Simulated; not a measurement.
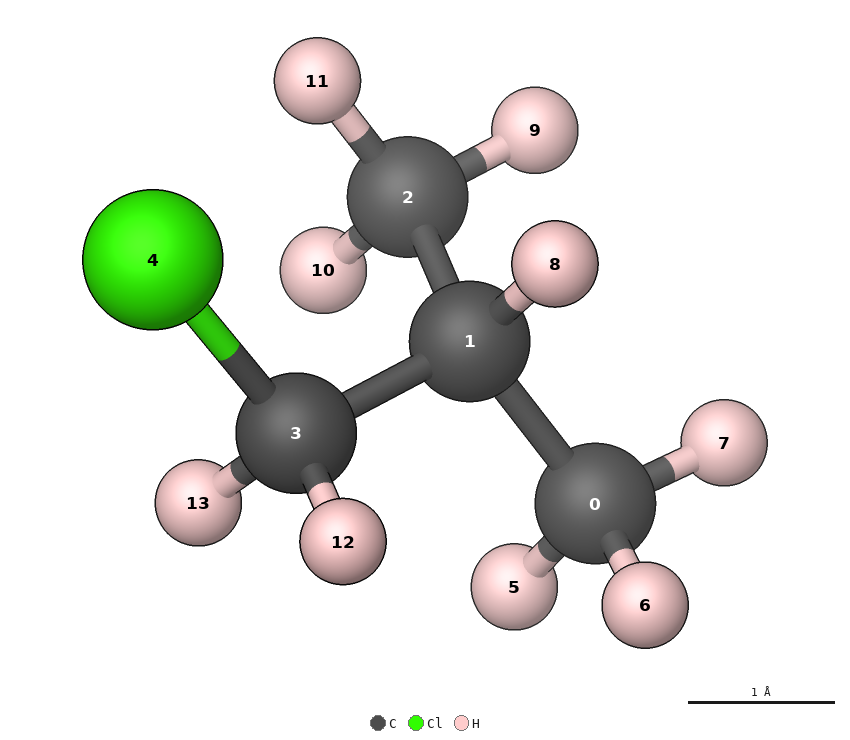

The structure as it stands in the input. Atoms are numbered from 0, in the order of the input.

Input file:

```yaml
crystal:
  periodic: [false, false, false]
  atoms:
    - {symbol: C, position_ang: [-0.573298, -0.593172, 1.230420]}
    - {symbol: C, position_ang: [0.103160, 0.315557, 0.211363]}
    - {symbol: C, position_ang: [1.371901, -0.317610, -0.334623]}
    - {symbol: C, position_ang: [-0.892761, 0.637308, -0.886496]}
    - {symbol: Cl, position_ang: [-0.283689, 1.857805, -2.040528]}
    - {symbol: H, position_ang: [-0.870623, -1.541429, 0.772001]}
    - {symbol: H, position_ang: [-1.466954, -0.129721, 1.655932]}
    - {symbol: H, position_ang: [0.108463, -0.824073, 2.051780]}
    - {symbol: H, position_ang: [0.364059, 1.259123, 0.704395]}
    - {symbol: H, position_ang: [2.082302, -0.516213, 0.470917]}
    - {symbol: H, position_ang: [1.147252, -1.270870, -0.823961]}
    - {symbol: H, position_ang: [1.857966, 0.330658, -1.065121]}
    - {symbol: H, position_ang: [-1.815494, 1.044675, -0.473577]}
    - {symbol: H, position_ang: [-1.132295, -0.252037, -1.472505]}
basis:
  gaussian: {orbitals: def2-SVP}
hamiltonian: {xc: {name: BLYP}}
md: {timestep: 0.5 fs, n_steps: 30, ensemble: nvt_nose_hoover, temperature: 500, initial_velocities: maxwell_boltzmann, seed: 313}
```

Command:

```sh
dft run in.yaml --threads 4 --pin off --events-out ev --progress --plain --max-ram 10444MiB
```

Output (its end):

```
mean field -16807.29359718 eV, -617.6566473038 hartree, gradient 1.9e-5 eV, S^2 0.000000; 1 other end points of the search recorded, 0 dependent functions left out
the calculation of the forces begins
reference -16807.29390506 eV, -617.6566586178 hartree; 25, 25 occupied and 94, 94 virtual orbitals, 1349 factors
md step    30: t =    15.00 fs  T =   290.4 K  F+E_penalty+E_count = -16807.29359718 eV  E_kin = 0.450507 eV  conserved = -16806.84702906 eV  (30 SCF iters)
Total energy: -16807.29390506 eV, -617.6566586178 hartree
Atom 0 at    -0.574220    -0.662614     1.217701 Å, force    -1.586438     0.519144     1.291957 eV/Å
Atom 1 at     0.131420     0.372009     0.282057 Å, force    -0.757824     0.350646     0.921578 eV/Å
Atom 2 at     1.357495    -0.280580    -0.362146 Å, force     0.555092     0.255709    -0.044475 eV/Å
Atom 3 at    -0.918245     0.656063    -0.791999 Å, force    -0.806168    -0.766925    -1.787255 eV/Å
Atom 4 at    -0.267105     1.850131    -2.085821 Å, force    -0.281676    -0.250387     0.255214 eV/Å
Atom 5 at    -0.835163    -1.584646     0.656286 Å, force     0.028168     0.048721    -0.002775 eV/Å
Atom 6 at    -1.567486    -0.288776     1.721044 Å, force     1.179638    -0.210716    -1.112143 eV/Å
Atom 7 at    -0.037624    -0.981085     2.128726 Å, force     0.710001     0.032159    -0.145357 eV/Å
Atom 8 at     0.354199     1.361817     0.828962 Å, force    -0.052438    -1.099375    -0.445171 eV/Å
Atom 9 at     2.095494    -0.659936     0.362399 Å, force    -0.029235    -0.076312     0.424293 eV/Å
Atom 10 at     0.968967    -1.162072    -0.912507 Å, force     0.374775     0.050248    -0.337886 eV/Å
Atom 11 at     1.942186     0.418210    -1.013789 Å, force    -0.518145    -0.328456    -0.052991 eV/Å
Atom 12 at    -1.902328     1.103751    -0.473165 Å, force     0.744102    -0.230022     0.156751 eV/Å
Atom 13 at    -1.177224    -0.347187    -1.374034 Å, force     0.440148     1.705568     0.878258 eV/Å
Dipole moment:    -0.082751    -0.261813     0.316946 e Å
```

The run converged.

Cost: the calculation behind this (14 atoms in its input) took 51 s of wall time on 4 threads of Intel Xeon at 2.7 GHz. The host was shared with other jobs. The program was a development build.
